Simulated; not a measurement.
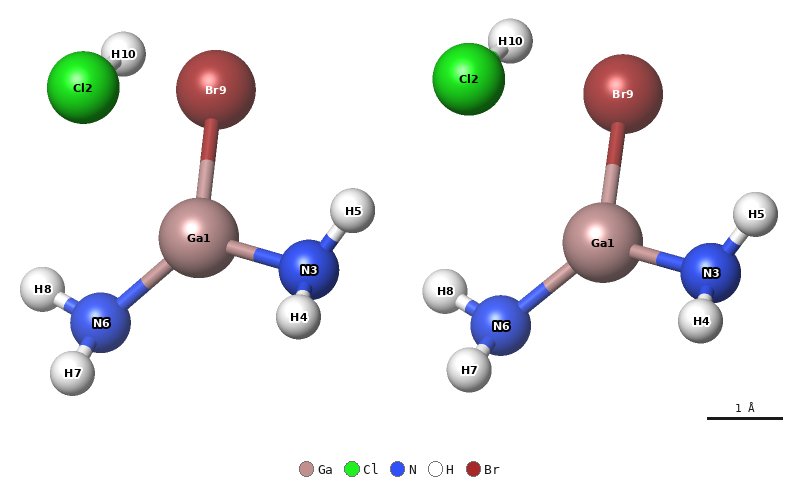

Two geometries of GaN2H5BrCl, drawn at one scale. One is the start of a relaxation, the other its converged end. The picture is a ball-and-stick view, seen at a tilt.

Level of theory: RKS PBE-D4/def2-SVP. Set-up: no spin polarisation; force threshold 0.03 eV/Å; at most 50 steps.

Which geometry has the lower energy?

The left one is the relaxed one. The run was meant to prepare an end point of a later path (reaction) calculation, from a guessed geometry; whether the relaxed structure still is that end point isn't judged here. The largest move after the best rigid fit is that of H10, 0.27 Å. Largest moves by element: H 0.27 Å, Cl 0.24 Å, Br 0.17 Å, Ga 0.11 Å, N 0.06 Å. Among the contacts that change: Ga1–Cl2 3.437 → 3.103 Å, Ga1–Br9 2.401 → 2.361 Å, Cl2–H10 1.340 → 1.326 Å, Ga1–N3 1.826 → 1.830 Å. The energy falls by 1.73 kcal/mol in 6 accepted moves (8 points after the start). Largest force component: 0.83 eV/Å at the start, 0.0023 eV/Å at the end. The line search rejected the trial steps at points 2, 3 of the run, counted from 0. The forces were under the threshold at step 5 (counted from 0), but the run went on from there. The run took 16 s on 4 threads of Intel(R) Xeon(R) Platinum 8259CL CPU @ 2.50GHz (Skylake/Cascade Lake), with other jobs on the host, peak memory 0.25 GiB.

Limits of the set-up: the start holds two separate molecules, 2.7 Å apart at their closest, whose relative position is a soft coordinate.
